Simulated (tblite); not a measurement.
Run report: C3H14OSi3, geometry relaxation (part 1 of 4)

System: C3H14OSi3.
Method: GFN2-xTB geometry optimisation, gas phase (tblite 0.8.0).

It belongs to a series of runs on one base structure; here: H on Si replaced by CH3.

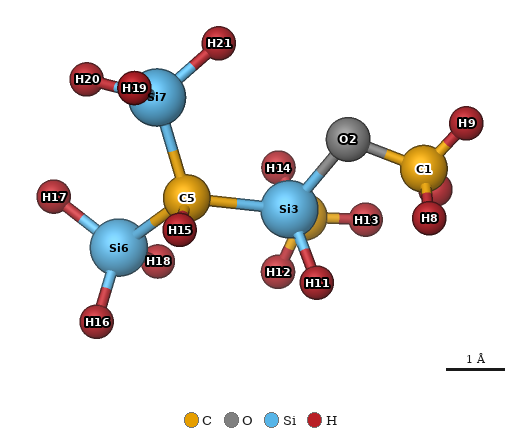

The starting structure (ball-and-stick view, seen at an oblique angle; atoms are numbered from 1 in the order of the input). Bond lengths as drawn: C–H 1.11 to 1.13 Å, C–O 1.42 Å, C–Si 1.85 to 1.87 Å, H–Si 1.46 to 1.48 Å and O–Si 1.70 Å.

### The input
```
{"job": {"kind": "relax", "xc": "GFN2-xTB", "basis": "xTB"}, "charge": 0, "multiplicity": 1}
C      2.778800    -0.109200    -1.259600
O      1.432200    -0.541500    -1.309900
Si     0.606100     0.387400    -0.148100
C      1.161500    -0.119000     1.537900
C     -1.240900     0.380300    -0.348500
Si    -2.154600     0.782000     1.236000
Si    -1.914600    -1.152700    -1.141200
H      2.807100     0.943600    -1.641900
H      3.411400    -0.762700    -1.894600
H      3.171700    -0.129600    -0.211300
H      1.060200     1.781600    -0.331000
H      0.840800     0.657500     2.260400
H      2.271400    -0.174700     1.624600
H      0.766500    -1.110900     1.827000
H     -1.492500     1.235100    -1.045400
H     -2.546100     2.189200     1.217700
H     -3.282900    -0.133000     1.370400
H     -1.261300     0.566600     2.376500
H     -2.545800    -0.818500    -2.430600
H     -3.008400    -1.714200    -0.309500
H     -0.869700    -2.140400    -1.379600
```

The first line tells a small driver script what to run in tblite; the rest is the geometry in Å.

Run on 1 CPU thread, shared host.

Command:
```bash
OMP_NUM_THREADS=1 python <driver script> task.json out
```

### What the program printed
```
step      E/eV     max force
  0    -620.72830    1.771
  1    -620.90955    0.921
  2    -620.95826    0.495
  3    -620.98845    0.589
  4    -621.03461    0.586
  5    -621.07724    0.641
  6    -621.11900    0.520
  7    -621.14706    0.419
  8    -621.17446    0.377
  9    -621.19753    0.432
 10    -621.21751    0.368
 11    -621.23300    0.260
 12    -621.24507    0.227
 13    -621.25655    0.247
 14    -621.26900    0.262
 15    -621.28161    0.248
 16    -621.29316    0.216
 17    -621.30206    0.198
 18    -621.30806    0.184
 19    -621.31322    0.158
 20    -621.31891    0.160
 21    -621.32550    0.179
 22    -621.33356    0.200
 23    -621.34255    0.170
 24    -621.35088    0.205
 25    -621.35781    0.193
 26    -621.36321    0.161
 27    -621.36729    0.147
 28    -621.37148    0.176
 29    -621.37698    0.218
 30    -621.38339    0.200
 31    -621.38924    0.140
 32    -621.39369    0.182
 33    -621.39735    0.146
 34    -621.40108    0.135
 35    -621.40545    0.133
 36    -621.40834    0.127
 37    -621.41173    0.132
 38    -621.41521    0.119
 39    -621.41936    0.126
 40    -621.42328    0.136
 41    -621.42662    0.120
 42    -621.42939    0.105
 43    -621.43171    0.099
 44    -621.43357    0.099
 45    -621.43511    0.083
 46    -621.43647    0.068
 47    -621.43783    0.071
 48    -621.43919    0.083
 49    -621.44056    0.084
 50    -621.44201    0.088
 51    -621.44345    0.078
 52    -621.44467    0.088
 53    -621.44572    0.073
 54    -621.44678    0.099
 55    -621.44798    0.095
 56    -621.44936    0.109
 57    -621.45069    0.105
 58    -621.45181    0.067
 59    -621.45288    0.069
 60    -621.45404    0.093
 61    -621.45544    0.120
 62    -621.45689    0.092
 63    -621.45826    0.101
 64    -621.45961    0.095
 65    -621.46152    0.167
 66    -621.46429    0.210
 67    -621.46812    0.182
 68    -621.47102    0.114
 69    -621.47333    0.091
 70    -621.47504    0.112
 71    -621.47732    0.111
 72    -621.47978    0.079
 73    -621.48147    0.083
 74    -621.48299    0.080
 75    -621.48432    0.082
 76    -621.48538    0.079
 77    -621.48682    0.081
 78    -621.48876    0.093
 79    -621.49032    0.072
 80    -621.49166    0.073
 81    -621.49286    0.068
 82    -621.49403    0.089
 83    -621.49535    0.090
 84    -621.49664    0.064
 85    -621.49755    0.053
 86    -621.49816    0.052
 87    -621.49869    0.056
 88    -621.49916    0.046
 89    -621.49953    0.046
 90    -621.49984    0.047
 91    -621.50017    0.044
 92    -621.50057    0.044
 93    -621.50100    0.045
 94    -621.50136    0.038
 95    -621.50164    0.037
 96    -621.50186    0.037
 97    -621.50207    0.036
 98    -621.50235    0.038
 99    -621.50275    0.056
100    -621.50328    0.063
101    -621.50382    0.047
102    -621.50429    0.047
103    -621.50469    0.043
104    -621.50513    0.044
105    -621.50558    0.061
106    -621.50593    0.047
107    -621.50619    0.042
108    -621.50638    0.033
109    -621.50662    0.034
110    -621.50688    0.028
111    -621.50706    0.026
112    -621.50717    0.023
113    -621.50728    0.024
114    -621.50743    0.026
115    -621.50762    0.035
116    -621.50779    0.033
117    -621.50794    0.028
118    -621.50810    0.029
119    -621.50829    0.042
120    -621.50855    0.052
121    -621.50892    0.053
122    -621.50942    0.056
123    -621.51006    0.066
124    -621.51074    0.062
125    -621.51135    0.054
126    -621.51188    0.053
127    -621.51218    0.105
128    -621.51301    0.067
129    -621.51372    0.043
130    -621.51427    0.049
131    -621.51477    0.053
132    -621.51539    0.050
133    -621.51603    0.047
134    -621.51649    0.071
135    -621.51710    0.051
136    -621.51781    0.046
137    -621.51885    0.059
138    -621.51969    0.078
139    -621.52075    0.079
140    -621.52198    0.094
141    -621.52368    0.096
142    -621.52568    0.103
143    -621.52098    0.281
144    -621.52768    0.184
145    -621.52902    0.070
146    -621.53055    0.083
147    -621.53092    0.177
148    -621.53307    0.061
149    -621.53396    0.060
150    -621.53600    0.087
151    -621.53705    0.090
152    -621.53968    0.087
153    -621.54364    0.180
154    -621.54591    0.130
155    -621.54813    0.155
156    -621.55013    0.088
157    -621.55156    0.095
158    -621.55252    0.096
159    -621.55327    0.062
160    -621.55375    0.039
161    -621.55406    0.035
162    -621.55438    0.042
163    -621.55481    0.042
164    -621.55527    0.041
165    -621.55564    0.035
166    -621.55589    0.031
167    -621.55610    0.033
168    -621.55637    0.031
169    -621.55671    0.035
170    -621.55709    0.035
171    -621.55742    0.052
172    -621.55771    0.059
173    -621.55804    0.052
174    -621.55844    0.038
175    -621.55886    0.038
176    -621.55921    0.034
177    -621.55947    0.040
178    -621.55974    0.041
179    -621.56008    0.048
180    -621.56056    0.052
181    -621.56124    0.048
182    -621.56184    0.045
183    -621.56236    0.042
184    -621.56275    0.034
185    -621.56301    0.031
186    -621.56318    0.033
187    -621.56329    0.031
188    -621.56336    0.022
189    -621.56343    0.015
190    -621.56349    0.012
191    -621.56354    0.016
192    -621.56357    0.014
193    -621.56361    0.014
194    -621.56365    0.014
195    -621.56369    0.014
196    -621.56372    0.012
197    -621.56375    0.011
198    -621.56379    0.014
199    -621.56382    0.014
200    -621.56386    0.016
201    -621.56390    0.011
202    -621.56393    0.013
203    -621.56395    0.014
204    -621.56398    0.012
205    -621.56400    0.009
```

### Trajectory as extended XYZ (Å, eV, eV/Å), 39 of the 206 frames kept, from step=0 to step=205
```
21
Properties=species:S:1:pos:R:3:forces:R:3 step=0 energy=-620.72830
C     2.7788   -0.1092   -1.2596    0.3450   0.0820  -0.3490
O     1.4322   -0.5415   -1.3099   -0.0030   1.1730   1.2720
Si    0.6061    0.3874   -0.1481    0.4100  -0.1220  -1.5280
C     1.1615   -0.1190    1.5379    0.8720  -0.3130   1.5090
C    -1.2409    0.3803   -0.3485   -0.3900   1.3400  -0.8160
Si   -2.1546    0.7820    1.2360    0.0380   0.1620   0.5890
Si   -1.9146   -1.1527   -1.1412   -0.6060  -1.0260  -0.7380
H     2.8071    0.9436   -1.6419    0.3630  -0.8550   0.2750
H     3.4114   -0.7627   -1.8946   -0.4790   0.3310   0.3030
H     3.1717   -0.1296   -0.2113   -0.1690   0.0210  -0.9750
H     1.0602    1.7816   -0.3310   -0.0160   0.1050  -0.0470
H     0.8408    0.6575    2.2604    0.2290  -0.7560  -0.2600
H     2.2714   -0.1747    1.6246   -0.7970  -0.0240  -0.0200
H     0.7665   -1.1109    1.8270    0.1640   0.6540   0.0340
H    -1.4925    1.2351   -1.0454    0.3230  -0.7990   0.5330
H    -2.5461    2.1892    1.2177   -0.1120   0.0310   0.0580
H    -3.2829   -0.1330    1.3704   -0.1740   0.1610   0.1470
H    -1.2613    0.5666    2.3765   -0.2670   0.0540   0.1030
H    -2.5458   -0.8185   -2.4306    0.0570  -0.0160   0.0410
H    -3.0084   -1.7142   -0.3095    0.2630  -0.0780  -0.1770
H    -0.8697   -2.1404   -1.3796   -0.0490  -0.1240   0.0450
21
Properties=species:S:1:pos:R:3:forces:R:3 step=5 energy=-621.07724
C     2.7950   -0.1088   -1.2843    0.0630   0.0360  -0.0200
O     1.4488   -0.4514   -1.2337   -0.3730  -0.1080  -0.2790
Si    0.5940    0.4272   -0.1506    0.0050   0.1270   0.0990
C     1.1843   -0.1192    1.5575    0.0140   0.0020   0.3440
C    -1.2764    0.3822   -0.3863    0.0220   0.1020   0.0540
Si   -2.1487    0.7976    1.2598   -0.0870  -0.0480  -0.1530
Si   -1.9448   -1.2060   -1.1993    0.1890   0.1360   0.0310
H     2.8917    0.9028   -1.6452    0.1900   0.3920  -0.3130
H     3.3614   -0.7773   -1.9105   -0.0530  -0.3590  -0.3220
H     3.2024   -0.1281   -0.2902    0.4450  -0.0940   0.4520
H     1.0587    1.8147   -0.3396   -0.0750   0.1940   0.0540
H     0.8617    0.5962    2.2961    0.0470   0.1830   0.2450
H     2.2638   -0.1904    1.6409    0.0490  -0.0190  -0.0860
H     0.7728   -1.0732    1.8603   -0.0550  -0.1990  -0.0670
H    -1.4821    1.2224   -1.0606   -0.0720  -0.2090   0.0390
H    -2.5716    2.2007    1.2357   -0.0030  -0.0250   0.0540
H    -3.3100   -0.0906    1.4018   -0.0240   0.1650   0.0760
H    -1.2952    0.5735    2.4238   -0.1300   0.0570   0.0450
H    -2.5561   -0.8226   -2.4694   -0.0330  -0.0790  -0.1480
H    -2.9863   -1.7526   -0.3283   -0.0430  -0.1760  -0.0470
H    -0.8723   -2.1802   -1.3785   -0.0750  -0.0770  -0.0580
21
Properties=species:S:1:pos:R:3:forces:R:3 step=11 energy=-621.23300
C     2.8351   -0.1048   -1.3151   -0.0660  -0.0650  -0.0910
O     1.4547   -0.3355   -1.2259    0.0170   0.0830   0.1460
Si    0.6079    0.4945   -0.0926   -0.0940   0.1280   0.1110
C     1.1833   -0.1073    1.6319   -0.0290   0.0730  -0.2480
C    -1.2719    0.3719   -0.3764    0.0260  -0.1520   0.0340
Si   -2.1727    0.8083    1.2535   -0.0740  -0.0120  -0.0380
Si   -1.9313   -1.2151   -1.2311    0.0710  -0.0220   0.1070
H     3.0188    0.8935   -1.7224    0.0440  -0.0680  -0.0070
H     3.2525   -0.8557   -1.9812    0.0680  -0.0330  -0.0400
H     3.3228   -0.1678   -0.3355   -0.0770  -0.0540  -0.1710
H     1.0179    1.9057   -0.3081   -0.0770  -0.0100   0.2050
H     0.9114    0.5906    2.4197    0.0540  -0.1480  -0.0620
H     2.2659   -0.2101    1.6377   -0.0020   0.0070   0.0850
H     0.7663   -1.0868    1.8666   -0.0060   0.1550   0.0230
H    -1.5109    1.1722   -1.0822    0.0440   0.0370   0.0800
H    -2.5913    2.2090    1.2654    0.0250   0.1030  -0.0730
H    -3.3684   -0.0068    1.4528   -0.1180  -0.0520  -0.0840
H    -1.3808    0.6040    2.4635    0.0530  -0.0080   0.0000
H    -2.5545   -0.8678   -2.5249    0.1250  -0.0410   0.1450
H    -2.9626   -1.8381   -0.3874   -0.0300   0.0310  -0.0370
H    -0.9009   -2.2373   -1.4086    0.0440   0.0490  -0.0850
21
Properties=species:S:1:pos:R:3:forces:R:3 step=16 energy=-621.29316
C     2.8416   -0.1227   -1.3629    0.0040   0.0090   0.0460
O     1.4573   -0.2421   -1.1935   -0.0390  -0.0370  -0.1370
Si    0.6046    0.5572   -0.0464    0.0870  -0.0610  -0.0680
C     1.1888   -0.0866    1.6386    0.0880  -0.0780   0.1420
C    -1.2616    0.3474   -0.3412   -0.1020   0.0820   0.0560
Si   -2.2202    0.8121    1.2491    0.0200   0.0590   0.1020
Si   -1.8935   -1.2331   -1.2018   -0.0370  -0.1400  -0.0500
H     3.0930    0.8567   -1.7822   -0.0410  -0.0730  -0.0200
H     3.1943   -0.9076   -2.0347   -0.1520   0.0370  -0.0240
H     3.3679   -0.2240   -0.4104   -0.0330  -0.0120   0.0060
H     0.9581    1.9778   -0.1949   -0.0110   0.1540   0.1150
H     0.9533    0.5636    2.4692   -0.0970   0.1450   0.0260
H     2.2658   -0.2153    1.6503    0.1150  -0.0330  -0.0530
H     0.7512   -1.0548    1.8586   -0.0440  -0.0820  -0.0110
H    -1.5119    1.1404   -1.0506    0.0210   0.0440  -0.0240
H    -2.5821    2.2380    1.2450    0.0080  -0.0700  -0.0880
H    -3.4425    0.0220    1.4375    0.0190   0.0360  -0.1100
H    -1.4194    0.6203    2.4603   -0.0280  -0.0470  -0.0130
H    -2.4999   -0.9080   -2.4970    0.0130   0.1170  -0.0620
H    -2.9656   -1.8734   -0.4314    0.0070   0.0050   0.1160
H    -0.8880   -2.2511   -1.4622    0.2010  -0.0580   0.0530
21
Properties=species:S:1:pos:R:3:forces:R:3 step=22 energy=-621.33356
C     2.8238   -0.1401   -1.3936   -0.0640   0.0310  -0.0310
O     1.4408   -0.1739   -1.2062   -0.1570   0.0410   0.0310
Si    0.6146    0.5889   -0.0178   -0.1340   0.0340   0.0130
C     1.2077   -0.0855    1.6608   -0.0110  -0.0250  -0.0470
C    -1.2575    0.3361   -0.3232    0.0160   0.0490  -0.0070
Si   -2.2360    0.8210    1.2558    0.0540  -0.0520  -0.1380
Si   -1.8624   -1.2704   -1.1977    0.1240   0.1450   0.0610
H     3.1226    0.8140   -1.8243    0.0120   0.1420  -0.0800
H     3.0972   -0.9369   -2.0811   -0.0100  -0.1020  -0.0450
H     3.3697   -0.2664   -0.4586   -0.0380  -0.0780   0.0850
H     0.9118    2.0437   -0.0689    0.0100  -0.1260   0.0200
H     0.9615    0.5761    2.4862    0.0600  -0.0550  -0.0590
H     2.2863   -0.2341    1.6585   -0.0610   0.0300   0.0540
H     0.7468   -1.0503    1.8597    0.0330   0.0110   0.0500
H    -1.5100    1.1304   -1.0373    0.0340  -0.0940   0.0230
H    -2.5802    2.2488    1.1967    0.0280  -0.0470   0.0090
H    -3.4861    0.0581    1.3792    0.0630   0.0430  -0.0380
H    -1.4531    0.6050    2.4752   -0.0800  -0.0180  -0.0200
H    -2.4505   -0.8883   -2.4938    0.0430  -0.0310   0.0450
H    -2.9445   -1.8956   -0.4131    0.1460   0.0050  -0.0270
H    -0.8115   -2.2637   -1.4571   -0.0690   0.0980   0.1000
21
Properties=species:S:1:pos:R:3:forces:R:3 step=27 energy=-621.36729
C     2.7781   -0.1488   -1.4290   -0.0510  -0.0180  -0.0400
O     1.3958   -0.0965   -1.2254    0.0340   0.0020  -0.0460
Si    0.6071    0.6108    0.0125    0.0430  -0.0280   0.0420
C     1.2167   -0.0949    1.6658    0.0010  -0.0140   0.0400
C    -1.2394    0.3379   -0.3119    0.0060   0.0570  -0.0300
Si   -2.2336    0.8191    1.2325   -0.0930   0.0330   0.0460
Si   -1.8032   -1.2630   -1.1790    0.0090  -0.0110  -0.0010
H     3.1269    0.7912   -1.8695   -0.0080  -0.0800   0.0450
H     2.9855   -0.9704   -2.1193   -0.0080   0.0670   0.0270
H     3.3226   -0.3230   -0.4948   -0.0950   0.0320  -0.0830
H     0.8765    2.0603    0.0581    0.0690   0.0550  -0.0620
H     0.9798    0.5825    2.4785   -0.0060  -0.0640   0.0710
H     2.2927   -0.2443    1.6776    0.0250   0.0140  -0.0420
H     0.7563   -1.0547    1.8789   -0.0180  -0.0140   0.0480
H    -1.5013    1.1117   -1.0347    0.0380   0.1110  -0.0890
H    -2.5659    2.2422    1.1489    0.0430   0.0900   0.0590
H    -3.5030    0.0982    1.2980   -0.0710  -0.0700  -0.0030
H    -1.5105    0.5764    2.4793   -0.0200  -0.0140   0.0090
H    -2.3846   -0.8708   -2.4717    0.0230  -0.0830  -0.0070
H    -2.8631   -1.9071   -0.3922    0.0220  -0.0430   0.0030
H    -0.7423   -2.2399   -1.4031    0.0560  -0.0210   0.0120
21
Properties=species:S:1:pos:R:3:forces:R:3 step=32 energy=-621.39369
C     2.7194   -0.1569   -1.4763    0.0690   0.0120   0.1140
O     1.3544   -0.0104   -1.2489   -0.1380   0.0210   0.0700
Si    0.6095    0.6360    0.0524   -0.0220   0.0710  -0.0390
C     1.2252   -0.1115    1.6928   -0.0280   0.0340  -0.0310
C    -1.2333    0.3773   -0.3146   -0.0340  -0.0120   0.0240
Si   -2.2712    0.8334    1.2178    0.0190   0.0520  -0.0600
Si   -1.7379   -1.2561   -1.1618    0.0070  -0.0550   0.0160
H     3.1434    0.7502   -1.9075   -0.0460   0.0920  -0.0730
H     2.8748   -0.9873   -2.1591   -0.0440  -0.0870  -0.1540
H     3.2535   -0.3687   -0.5524    0.0700  -0.0330   0.1460
H     0.8827    2.0904    0.1302    0.0670  -0.0650  -0.0260
H     1.0022    0.5509    2.5219    0.0050   0.0330   0.0240
H     2.3043   -0.2493    1.6779   -0.0470  -0.0670   0.0060
H     0.7598   -1.0669    1.9217    0.0690  -0.0170  -0.0950
H    -1.4693    1.1355   -1.0689    0.0180   0.0290   0.1030
H    -2.5336    2.2753    1.1506   -0.0210   0.0000   0.0800
H    -3.5495    0.1141    1.2347    0.0100   0.0430  -0.0210
H    -1.5886    0.5481    2.4855   -0.0350  -0.0100  -0.0800
H    -2.3182   -0.9095   -2.4656    0.0200  -0.0680  -0.0260
H    -2.7715   -1.9483   -0.3821   -0.0320   0.0050   0.0380
H    -0.6649   -2.2294   -1.3487    0.0920   0.0220  -0.0170
```

The GFN2-xTB geometry optimisation behind this (21 atoms in its input) needed 3.5 s (wall time) on one thread of Arm Neoverse N1, with a peak memory of 0.18 GiB. The machine was shared with other jobs, which can slow a run.
